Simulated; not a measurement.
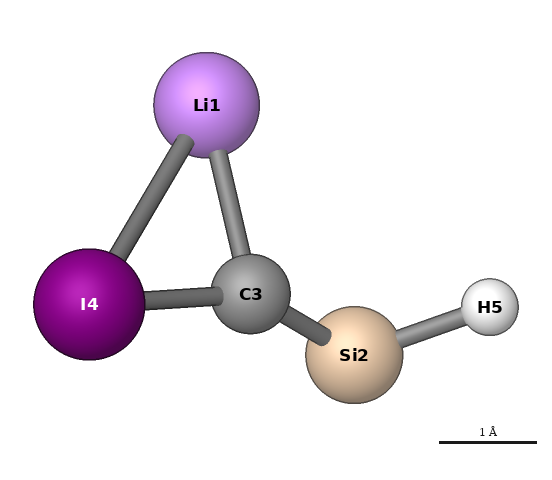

Atoms carry their numbers in the input. The species has charge +1 and is a spin singlet. The geometry was computed by an optimisation with PBE-D4/def2-SVP. No frequency run is at hand to confirm it as a minimum.

Give these bond angles: C3–Li1–I4, C3–Si2–H5, Li1–C3–Si2, Li1–C3–I4, Si2–C3–I4, Li1–I4–C3.

| angle | degrees |
| --- | --- |
| C3–Li1–I4 | 41.7 |
| C3–Si2–H5 | 109.2 |
| Li1–C3–Si2 | 103.9 |
| Li1–C3–I4 | 93.7 |
| Si2–C3–I4 | 152.1 |
| Li1–I4–C3 | 44.6 |

Time and hardware: the calculation behind this (5 atoms in its input) took 76 s of wall time on 2 threads of Arm Neoverse V1. The host was shared, and the program was a development build.
